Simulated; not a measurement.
**Si(111) with Cl on 25 % of the top atoms and H on the rest: bands and core levels**

Wanted: the XPS lines and the band structure of Si(111) with Cl on 25 % of the top atoms and H on the rest.

Method: DFT, PBE, plane-wave PAW, default files, scalar-relativistic.

### Step 1. Starting point

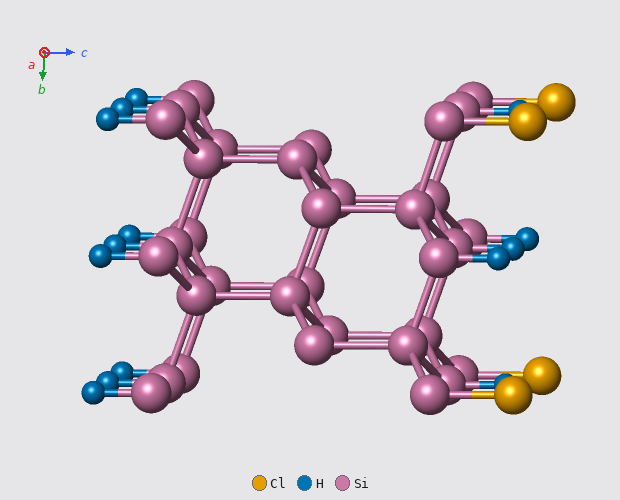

The cell as given, from the side, with the c axis across the page (chlorine orange, hydrogen blue, silicon pink). Some periodic images of atoms are drawn too.

The cell holds 32 atoms: 1 Cl, 7 H and 24 Si. Cell: a = 7.679 Å, b = 7.679 Å, c = 24.594 Å, α = 90.0°, β = 90.0°, γ = 60.0°. It derives from Si. How the cell was made: terminated face; group: Cl; share of top atoms: 0.25; rest: H; oxygen in back bonds: 0; lower face: H. Regions: ad, 4 atoms (1 Cl and 3 H); L1, 4 atoms (4 Si); L2, 4 atoms (4 Si); L3, 4 atoms (4 Si); mid, 4 atoms (4 Si); rest, 12 atoms (8 Si and 4 H). Vacuum lies along c.

### Step 2. Bands by layer

The main run: bands along the zone's path, each state's share in the top and middle regions, the DOS and the planar potential. The cell holds 4 small cells, so the bands are unfolded.

input.yaml

```yaml
crystal:
  lattice:
    - [7.6791796437, 0.0, 0.0]
    - [3.8395898218, 6.6503646517, 0.0]
    - [0.0, 0.0, 24.5937769138]
  atoms:
    - { symbol: Cl, position: [0.0, 0.0, 0.7161024963] }
    - { symbol: H, position: [0.5004318599, -0.0008637198, 0.6934169208] }
    - { symbol: H, position: [-0.0008637198, 0.5004318599, 0.6934169208] }
    - { symbol: H, position: [0.5004318599, 0.5004318599, 0.6934169208] }
    - { symbol: Si, position: [0.0, 0.0, 0.630604688] }
    - { symbol: Si, position: [0.4997449761, 0.0005100477, 0.6323668397] }
    - { symbol: Si, position: [0.0005100477, 0.4997449761, 0.6323668397] }
    - { symbol: Si, position: [0.4997449761, 0.4997449761, 0.6323668397] }
    - { symbol: Si, position: [0.8324494706, 0.3351010588, 0.6004243877] }
    - { symbol: Si, position: [0.3333333333, 0.3333333333, 0.6006775057] }
    - { symbol: Si, position: [0.8324494706, 0.8324494706, 0.6004243877] }
    - { symbol: Si, position: [0.3351010588, 0.8324494706, 0.6004243877] }
    - { symbol: Si, position: [0.833426637, 0.333146726, 0.5042837877] }
    - { symbol: Si, position: [0.3333333333, 0.3333333333, 0.5046008597] }
    - { symbol: Si, position: [0.833426637, 0.833426637, 0.5042837877] }
    - { symbol: Si, position: [0.333146726, 0.833426637, 0.5042837877] }
    - { symbol: Si, position: [0.166788235, 0.166788235, 0.4718684171] }
    - { symbol: Si, position: [0.66642353, 0.166788235, 0.4718684171] }
    - { symbol: Si, position: [0.166788235, 0.66642353, 0.4718684171] }
    - { symbol: Si, position: [0.6666666667, 0.6666666667, 0.4718146729] }
    - { symbol: Si, position: [0.1666666667, 0.1666666667, 0.375857398] }
    - { symbol: Si, position: [0.6666666667, 0.1666666667, 0.375857398] }
    - { symbol: Si, position: [0.1666666667, 0.6666666667, 0.375857398] }
    - { symbol: Si, position: [0.6666666667, 0.6666666667, 0.375857398] }
    - { symbol: Si, position: [0.0, 0.0, 0.343989458] }
    - { symbol: Si, position: [0.5, 0.0, 0.343989458] }
    - { symbol: Si, position: [0.0, 0.5, 0.343989458] }
    - { symbol: Si, position: [0.5, 0.5, 0.343989458] }
    - { symbol: H, position: [0.0, 0.0, 0.284624847] }
    - { symbol: H, position: [0.5, 0.0, 0.284624847] }
    - { symbol: H, position: [0.0, 0.5, 0.284624847] }
    - { symbol: H, position: [0.5, 0.5, 0.284624847] }
kpoints:
  mp_grid: { grid: [3, 3, 1] }
scf:
  occupations: { method: fermi_dirac, width: 0.02 }
  n_extra_bands: 36
hamiltonian:
  xc: pbe
  pseudopotentials: { kind: paw }
output:
  forces: true
  write_potential: true
  volumetric_format: []
  efg: { contact_densities: true }
  dos:
    projected:
      site_lists:
        adsorbate: [0, 1, 2, 3]
        layer_1: [4, 5, 6, 7]
        layer_2: [8, 9, 10, 11]
        layer_3: [12, 13, 14, 15]
        middle: [16, 17, 18, 19]
        other_layers: [20, 21, 22, 23, 24, 25, 26, 27, 28, 29, 30, 31]
    de: 0.05
    e_range: [-30, 12]
    method: { smearing: { sigma: 0.12, scheme: gaussian } }
  eigenstates:
    kpoints:
      - [0.33333333, -0.33333333, 0.0]
      - [0.25, -0.375, 0.0]
      - [0.16666667, -0.41666667, 0.0]
      - [0.08333333, -0.45833333, 0.0]
      - [0.0, 0.5, 0.0]
      - [-0.08333333, 0.45833333, 0.0]
      # [... 29 more points ...]
      - [0.25, 0.5, 0.0]
      - [0.29166667, -0.41666667, 0.0]
    e_range: [-8.0, 6.0]
    unfold:
      supercell_matrix: [[2, 0, 0], [0, 2, 0], [0, 0, 1]]
      layers:
        axis: 3
        edges: [0.121982, 0.385166, 0.400781, 0.599946, 0.61652, 0.878743]
efield:
  axis: 3
  dipole_correction: true
```

Launch:

```bash
$ dft run input.yaml --threads 4 --pin off --max-ram 8192MiB --backend cpu --events-out ev --progress --plain --runs-dir out
```

Numbers of over 12 decimals in the logs are rounded to 6 here.

Log:

```text
scf.n_extra_bands = 36 over 55 filled bands (N_el = 110.0): the run solves 91 bands
Engine: dft, x86_64-unknown-linux-gnu
Pseudopotentials: kind: paw
Pseudopotential: Cl, paw, valence charge 7, recommended cutoff 420 eV (normal), Cl.paw
Pseudopotential: H, paw, valence charge 1, recommended cutoff 420 eV (normal), H.paw
Pseudopotential: Si, paw, valence charge 4, recommended cutoff 420 eV (normal), Si.paw
Functional definition: PBE
  parameter kappa = 0.804
  parameter beta = 0.066725
  exchange = pbe_x(kappa = kappa, mu = beta*pi^2/3)
  correlation = pbe_c(beta = beta)
Crystal: 32 atoms, lattice volume = 1255.988 Å³
Basis set: ecut = 420 eV, 24521 PW (Γ), exchange–correlation on 108×108×360 points (8 copies of the dense FFT grid, shifted against one another)
Bands: 91, of which v1, the nominal top of the filled ones, is band 55 counted from 1 (54 counted from 0)
Symmetry: 6 space group operations
Space group: P3m1 (ITA 156), of the structure as read, at distance tolerance 1.1e-4 Å
k-points: 3 of 9 (time reversal used)
Non-local potential: Cl, projectors of the file, l = 0: 2, l = 1: 2, l = 2: 2
Non-local potential: H, projectors of the file, l = 0: 2, l = 1: 1
Non-local potential: Si, projectors of the file, l = 0: 2, l = 1: 2, l = 2: 2
PAW form: soft (Blöchl's): semilocal exchange-correlation on the pseudo side does not see the compensation charge
PAW one-centre angular grid: Cl, 110 points (default); XC on 64 Gauss nodes
PAW one-centre angular grid: H, 110 points (default); XC on 64 Gauss nodes
PAW one-centre angular grid: Si, 110 points (default); XC on 64 Gauss nodes
Initial density: superposition of atomic densities (neutral atoms: chi_scale 0, normalization atom), corrected by the library's trained network
Initial wavefunctions: pseudopotential atomic-orbital guess
Functional: x = pbe(κ = 0.804, μ = 0.219515), c = pbe(β = 0.066725)
SCF iter   1: F=—  HF=-16450.716009 eV  |F-HF|=—  |Δ(HF+E_count)|=         —  Δρ=1.92e-3  dr2=5.18e-1  ethr=1.77e-3  p=-0.146 e·Å  D=-2.11e-2 V/Å  ΔV_dip=0.52 eV  dr2_dipole=8.96e-4  V_vac-E_F(+/−)=4.24/3.72 eV  ⟨swp⟩=9.3  Hψ=1637  notcnv=0  defer=24
efield: sawtooth ramp at fractional position 0.9504 (placed from the atoms, in the widest stretch of the axis that holds none; the zero of the levels goes with the place), width 0.1000; the density the first Hamiltonian is built on has a dipole p = -0.146 e·Å; the dipole correction subtracts the counter field D = -2.11e-2 V/Å, which shifts the + side's vacuum level by +0.52 eV against the − side's; the planar-averaged density in the ramp window peaks in size at 1.6e-5 e/Å³
preconditioner: auto → Resta (q_TF=auto, 1.818 Å⁻¹)  ε∞=2.7  [insulator: Δε(μ)=1.123 eV  Ē_g=8.418 eV  σ=0.020 eV  W_gap=1.00  n_scr=134 (ndim 8)  ℏωp=10.9 eV  f_vac=0.505  D(μ)=0.00/eV (n_scr^D=0)  ε∞_Penn≈2.7  vacuum switching on, ρ_ref=5.1e-3 e/Å³]
SCF iter   2: F=—  HF=-16450.642791 eV  |F-HF|=—  |Δ(HF+E_count)|=   7.32e-2  Δρ=9.49e-4  dr2=4.73e-2  ethr=4.71e-4  p=-0.134 e·Å  D=-1.93e-2 V/Å  ΔV_dip=0.47 eV  dr2_dipole=5.81e-4  V_vac-E_F(+/−)=4.64/4.16 eV  ⟨swp⟩=3.0  Hψ=365  notcnv=0  defer=84
SCF iter   3: F=—  HF=-16450.637048 eV  |F-HF|=—  |Δ(HF+E_count)|=   5.74e-3  Δρ=3.69e-4  dr2=2.69e-3  ethr=4.30e-5  p=-0.148 e·Å  D=-2.13e-2 V/Å  ΔV_dip=0.52 eV  dr2_dipole=6.17e-5  V_vac-E_F(+/−)=4.60/4.07 eV  ⟨swp⟩=3.0  Hψ=309  notcnv=0  defer=84
SCF iter   4: F=—  HF=-16450.638699 eV  |F-HF|=—  |Δ(HF+E_count)|=   1.65e-3  Δρ=1.45e-4  dr2=3.19e-3  ethr=2.45e-6  p=-0.134 e·Å  D=-1.93e-2 V/Å  ΔV_dip=0.47 eV  dr2_dipole=1.56e-3  V_vac-E_F(+/−)=4.61/4.14 eV  ⟨swp⟩=2.0  Hψ=361  notcnv=0  defer=84
SCF iter   5: F=—  HF=-16450.638327 eV  |F-HF|=—  |Δ(HF+E_count)|=   3.72e-4  Δρ=5.30e-5  dr2=9.87e-5  ethr=2.45e-6  p=-0.151 e·Å  D=-2.18e-2 V/Å  ΔV_dip=0.54 eV  dr2_dipole=2.89e-5  V_vac-E_F(+/−)=4.65/4.12 eV  ⟨swp⟩=2.0  Hψ=239  notcnv=0  defer=84
SCF iter   6: F=—  HF=-16450.638155 eV  |F-HF|=—  |Δ(HF+E_count)|=   1.72e-4  Δρ=2.29e-5  dr2=7.75e-6  ethr=8.97e-8  p=-0.149 e·Å  D=-2.14e-2 V/Å  ΔV_dip=0.53 eV  dr2_dipole=6.29e-8  V_vac-E_F(+/−)=4.65/4.12 eV  ⟨swp⟩=2.7  Hψ=446  notcnv=0  defer=84
SCF iter   7: F=—  HF=-16450.638160 eV  |F-HF|=—  |Δ(HF+E_count)|=   5.41e-6  Δρ=8.12e-6  dr2=3.06e-6  ethr=7.04e-9  p=-0.149 e·Å  D=-2.15e-2 V/Å  ΔV_dip=0.53 eV  dr2_dipole=7.65e-8  V_vac-E_F(+/−)=4.65/4.12 eV  ⟨swp⟩=2.0  Hψ=354  notcnv=0  defer=84
SCF iter   8: F=—  HF=-16450.638160 eV  |F-HF|=—  |Δ(HF+E_count)|=   4.73e-7  Δρ=2.42e-6  dr2=1.00e-7  ethr=2.78e-9  p=-0.149 e·Å  D=-2.14e-2 V/Å  ΔV_dip=0.53 eV  dr2_dipole=2.50e-9  V_vac-E_F(+/−)=4.65/4.12 eV  ⟨swp⟩=2.0  Hψ=301  notcnv=0  defer=84
SCF iter   9: F=-16450.638160 eV  HF=-16450.638160 eV  |F-HF|=1.09e-9  |Δ(HF+E_count)|=   1.98e-9  Δρ=6.32e-7  dr2=8.99e-9  ethr=9.09e-11  p=-0.149 e·Å  D=-2.14e-2 V/Å  ΔV_dip=0.53 eV  dr2_dipole=5.01e-10  V_vac-E_F(+/−)=4.65/4.12 eV  ⟨swp⟩=21.7  Hψ=2707  notcnv=0
SCF 1 converged in 9 iterations: F = -16450.638160 eV  dr2 = 8.99e-9
  greatest PAW one-centre occupation: 0.909 electrons in one spin orbital (limit 2), on the Cl atom at site 0 (counted from 0), in its partial waves of l = 0
NSCF: frozen V_eff on 37 k-points
efield: sawtooth ramp at fractional position 0.9504 (kept from the solve that this one continues, or follows in the run), width 0.1000; the density the first Hamiltonian is built on has a dipole p = -0.149 e·Å; the dipole correction subtracts the counter field D = -2.14e-2 V/Å, which shifts the + side's vacuum level by +0.53 eV against the − side's; the planar-averaged density in the ramp window peaks in size at 1.4e-6 e/Å³
WARN: The output density's exchange-correlation potential varies sharply where the density is thin. Do not read a vacuum level from v_tot or v_xc, or from such a field of the output density. On a cell that repeats whose density bears no net charge and no dipole along the vacuum's axis use v_es (v_loc + v_h of the components); under efield.dipole_correction with no amplitude use v_es + v_field, which holds any externa [...]
SCF converged after 9 iterations
Free energy (F): -16450.638160 eV
Harris-Foulkes:  -16450.638160 eV  (|F-HF|=1.09e-9)
Internal energy: -16450.638160 eV  (E = F + TS)
E sigma→0 (E₀):  -16450.638160 eV
Fermi energy:    0.106671 eV
Dipole field:    D = -0.021412 V/Å  (p = -0.148624 e·Å, saw-weighted, corrected)
Work function:   Φ+ = 4.6499 eV   Φ− = 4.1233 eV
Levels:          The Fermi level and band energies are counted from a zero that moves with the ramp; work functions are not
--- Per-component energies (eV) ---
  E_band       = -606.046292
  E_kinetic    = 1223.842063
  E_local      = -28999.261429  (includes V_loc(G=0)·N_el)
  E_nonlocal   = 663.351834
  E_hartree    = 13944.552266
  E_xc         = -1491.908650
  E_vxc        = -1321.102150  (∫ρ·V_xc dr)
  E_paw        = -12971.042703  (= ΣΔE_a)
  E_vpaw       = -62.000845  (= ΣTr[D̂ρ^β])
  E_aug_tail   = -0.008490  (compensation charges beyond the density's cutoff)
  E_efield     = 0.001591  (sawtooth field / dipole correction)
  E_vefield    = 0.027999  (∫n·V_field dr)
  E_ewald      = 11179.835359
  E_smearing   = -0.000000  (= −TS)
  E_closure    = 0.000000  (closes the sum)
  Σ components = -16450.638160   (vs F -16450.638160, Δ=0.00e0)
--- Forces (eV/Å), atoms counted from 1 ---
  atom   1  Cl    -0.00000000     0.00000000    -0.01047910
  atom   2  H     -0.00000000     0.00018560    -0.00011098
  atom   3  H      0.00016073    -0.00009280    -0.00011098
  atom   4  H     -0.00016073    -0.00009280    -0.00011098
  atom   5  Si    -0.00000000     0.00000000     0.01256678
  atom   6  Si    -0.00000000     0.00033321    -0.00193153
  atom   7  Si     0.00028857    -0.00016660    -0.00193153
  atom   8  Si    -0.00028857    -0.00016660    -0.00193153
  atom   9  Si    -0.00000000     0.00099647     0.00117409
  atom  10  Si     0.00000000     0.00000000    -0.00023874
  atom  11  Si    -0.00086297    -0.00049824     0.00117409
  atom  12  Si     0.00086297    -0.00049824     0.00117409
  atom  13  Si    -0.00000000     0.00151694     0.00046171
  atom  14  Si    -0.00000000     0.00000000    -0.00124969
  atom  15  Si    -0.00131371    -0.00075847     0.00046171
  atom  16  Si     0.00131371    -0.00075847     0.00046171
  atom  17  Si     0.00057489     0.00033191    -0.00013504
  atom  18  Si    -0.00057489     0.00033191    -0.00013504
  atom  19  Si     0.00000000    -0.00066383    -0.00013504
  atom  20  Si     0.00000000     0.00000000    -0.00176405
  atom  21  Si     0.00252140     0.00145573    -0.07025771
  atom  22  Si    -0.00252140     0.00145573    -0.07025771
  atom  23  Si     0.00000000    -0.00291146    -0.07025771
  atom  24  Si    -0.00000000     0.00000000    -0.08317330
  atom  25  Si     0.00000000     0.00000000     0.85536344
  atom  26  Si     0.00000000    -0.00151401     0.84914903
  atom  27  Si    -0.00131117     0.00075701     0.84914903
  atom  28  Si     0.00131117     0.00075701     0.84914903
  atom  29  H     -0.00000000    -0.00000000    -0.77608694
  atom  30  H     -0.00000000     0.00004745    -0.77667954
  atom  31  H      0.00004109    -0.00002372    -0.77667954
  atom  32  H     -0.00004109    -0.00002372    -0.77667954
  max |Σ_I F_I| component: 5.15e-5 eV/Å
--- PAW observables at the nuclei: V_zz in 10²¹ V/m², potentials from the cell's mean, atoms counted from 1 ---
  atom   1  Cl V_zz =   +20.701479   η = 0.0000   by run symmetry: allowed
            electrostatic potential = -1768.265952 V   contact ρ = 24096.387999 e/Å³
  atom   2  H  V_zz =    +1.314851   η = 0.0077   by run symmetry: allowed
            electrostatic potential = -34.577236 V   contact ρ = 2.893552 e/Å³
  atom   3  H  V_zz =    +1.314851   η = 0.0077   by run symmetry: allowed
            electrostatic potential = -34.577236 V   contact ρ = 2.893552 e/Å³
  atom   4  H  V_zz =    +1.314851   η = 0.0077   by run symmetry: allowed
            electrostatic potential = -34.577236 V   contact ρ = 2.893552 e/Å³
  atom   5  Si V_zz =    +5.611648   η = 0.0000   by run symmetry: allowed
            electrostatic potential = -1350.454278 V   contact ρ = 12810.867801 e/Å³
  atom   6  Si V_zz =    -1.528755   η = 0.0966   by run symmetry: allowed
            electrostatic potential = -1351.341173 V   contact ρ = 12809.586951 e/Å³
  atom   7  Si V_zz =    -1.528755   η = 0.0966   by run symmetry: allowed
            electrostatic potential = -1351.341173 V   contact ρ = 12809.586951 e/Å³
  atom   8  Si V_zz =    -1.528755   η = 0.0966   by run symmetry: allowed
            electrostatic potential = -1351.341173 V   contact ρ = 12809.586951 e/Å³
  atom   9  Si V_zz =    +0.470760   η = 0.2532   by run symmetry: allowed
            electrostatic potential = -1351.346999 V   contact ρ = 12810.342547 e/Å³
  atom  10  Si V_zz =    +0.362265   η = 0.0000   by run symmetry: allowed
            electrostatic potential = -1351.336294 V   contact ρ = 12810.135475 e/Å³
  atom  11  Si V_zz =    +0.470760   η = 0.2532   by run symmetry: allowed
            electrostatic potential = -1351.346999 V   contact ρ = 12810.342547 e/Å³
  atom  12  Si V_zz =    +0.470760   η = 0.2532   by run symmetry: allowed
            electrostatic potential = -1351.346999 V   contact ρ = 12810.342547 e/Å³
  atom  13  Si V_zz =    +0.242566   η = 0.1636   by run symmetry: allowed
            electrostatic potential = -1351.176551 V   contact ρ = 12810.524371 e/Å³
  atom  14  Si V_zz =    +0.064997   η = 0.0000   by run symmetry: allowed
            electrostatic potential = -1351.182571 V   contact ρ = 12810.486162 e/Å³
  atom  15  Si V_zz =    +0.242566   η = 0.1636   by run symmetry: allowed
            electrostatic potential = -1351.176551 V   contact ρ = 12810.524371 e/Å³
  atom  16  Si V_zz =    +0.242566   η = 0.1636   by run symmetry: allowed
            electrostatic potential = -1351.176551 V   contact ρ = 12810.524371 e/Å³
  atom  17  Si V_zz =    +0.138037   η = 0.1311   by run symmetry: allowed
            electrostatic potential = -1351.183332 V   contact ρ = 12810.471575 e/Å³
  atom  18  Si V_zz =    +0.138037   η = 0.1311   by run symmetry: allowed
            electrostatic potential = -1351.183332 V   contact ρ = 12810.471575 e/Å³
  atom  19  Si V_zz =    +0.138037   η = 0.1311   by run symmetry: allowed
            electrostatic potential = -1351.183332 V   contact ρ = 12810.471575 e/Å³
  atom  20  Si V_zz =    +0.125171   η = 0.0000   by run symmetry: allowed
            electrostatic potential = -1351.172400 V   contact ρ = 12810.510084 e/Å³
  atom  21  Si V_zz =    +0.234716   η = 0.0069   by run symmetry: allowed
            electrostatic potential = -1351.316413 V   contact ρ = 12810.141766 e/Å³
  atom  22  Si V_zz =    +0.234716   η = 0.0069   by run symmetry: allowed
            electrostatic potential = -1351.316413 V   contact ρ = 12810.141766 e/Å³
  atom  23  Si V_zz =    +0.234716   η = 0.0069   by run symmetry: allowed
            electrostatic potential = -1351.316413 V   contact ρ = 12810.141766 e/Å³
  atom  24  Si V_zz =    +0.208590   η = 0.0000   by run symmetry: allowed
            electrostatic potential = -1351.320683 V   contact ρ = 12810.142789 e/Å³
  atom  25  Si V_zz =    -1.840836   η = 0.0000   by run symmetry: allowed
            electrostatic potential = -1351.388536 V   contact ρ = 12809.564336 e/Å³
  atom  26  Si V_zz =    -1.840076   η = 0.0059   by run symmetry: allowed
            electrostatic potential = -1351.391495 V   contact ρ = 12809.565639 e/Å³
  atom  27  Si V_zz =    -1.840076   η = 0.0059   by run symmetry: allowed
            electrostatic potential = -1351.391495 V   contact ρ = 12809.565639 e/Å³
  atom  28  Si V_zz =    -1.840076   η = 0.0059   by run symmetry: allowed
            electrostatic potential = -1351.391495 V   contact ρ = 12809.565639 e/Å³
  atom  29  H  V_zz =    +1.586433   η = 0.0000   by run symmetry: allowed
            electrostatic potential = -34.571005 V   contact ρ = 3.004209 e/Å³
  atom  30  H  V_zz =    +1.586710   η = 0.0001   by run symmetry: allowed
            electrostatic potential = -34.574727 V   contact ρ = 3.004343 e/Å³
  atom  31  H  V_zz =    +1.586710   η = 0.0001   by run symmetry: allowed
            electrostatic potential = -34.574727 V   contact ρ = 3.004343 e/Å³
  atom  32  H  V_zz =    +1.586710   η = 0.0001   by run symmetry: allowed
            electrostatic potential = -34.574727 V   contact ρ = 3.004343 e/Å³
--- Band table (eV) ---
  k-point 0: bands = [... 51 lower, -0.8857, -0.8857, -0.4473, -0.4473, 0.6571, 0.6790, 0.6790, 1.1064, ... 32 higher]
  k-point 1: bands = [... 51 lower, -1.7025, -1.4747, -1.3755, -0.8432, 0.8121, 1.4003, 1.4860, 1.6145, ... 32 higher]
  k-point 2: bands = [... 51 lower, -2.1430, -1.7086, -1.6049, -1.5885, 1.7464, 2.0940, 2.1227, 2.1430, ... 32 higher]
```

Elapsed: 2.8 min, on 4 threads of Intel Xeon at 2.80GHz (Skylake/Cascade Lake), shared host; peak memory 4.6 GiB.

Reading the cycles: dr2 is the Hartree energy of the density residual (eV), the measure of convergence; HF is the Harris–Foulkes estimate of the energy, which meets the free energy F at convergence.

Numbers from this step:

| Item | Value |
| --- | --- |
| free energy | -16450.6382 eV |
| Fermi energy | 0.1067 eV |
| symmetry operations | 6 |
| gap on the k-mesh | 1.104 eV |
| zero of energy | valence-band maximum |
| share of occupied states in no projected shell | 0.0116 of the occupied states in the window |
| ionisation potential, upper face | 5.204 eV |
| upper vacuum level less the lowest empty level (Kohn–Sham affinity) | 4.100 eV |
| ionisation potential, lower face | 4.677 eV |

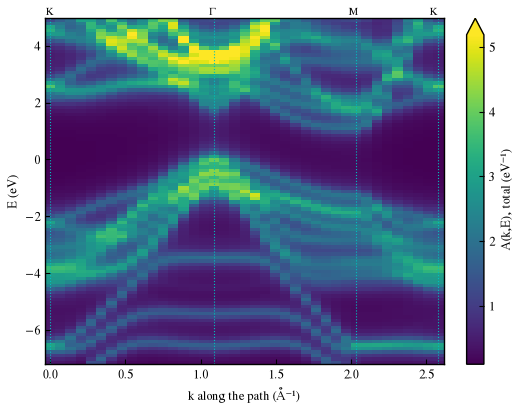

A(k,E), total over k along the path and E. Zero: valence-band maximum.

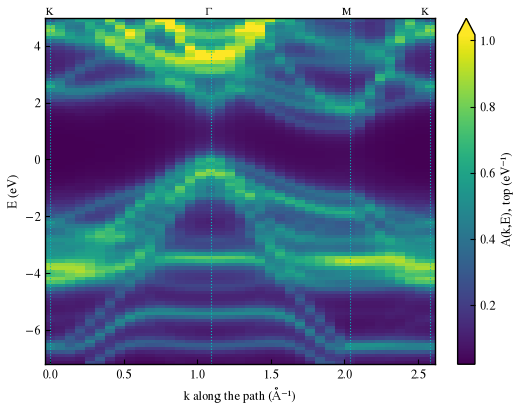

A(k,E), top over k along the path and E. Zero: valence-band maximum.

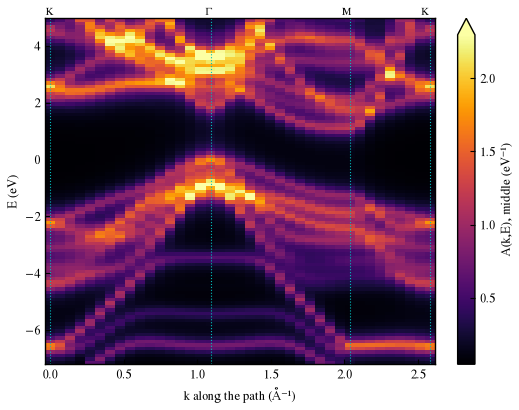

A(k,E), middle over k along the path and E. Zero: valence-band maximum.

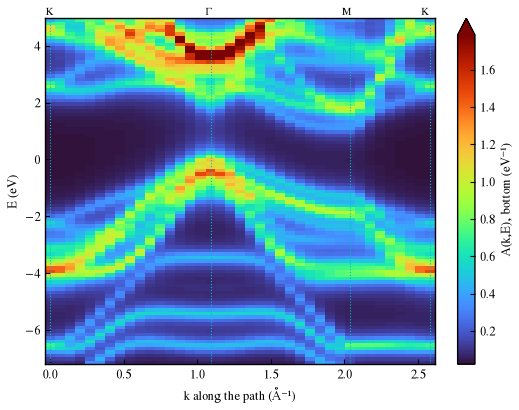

A(k,E), bottom over k along the path and E. Zero: valence-band maximum.

(Part 1 of 3 ends here.)

[Logs are printed without paths, hosts, clocks, repeated set-up lines and the standing remarks that a program may print on its own settings, such as how far it seeks lower states.]

[Hosts, paths, dates, database ids (printed as entryN), source tags and the programs' standing remarks are cut or masked in the printed files.]

[Maps of the electrostatic potential energy from the program leave out the sawtooth potential of an applied field or a dipole correction, so their vacuum need not be flat; work functions include it.]
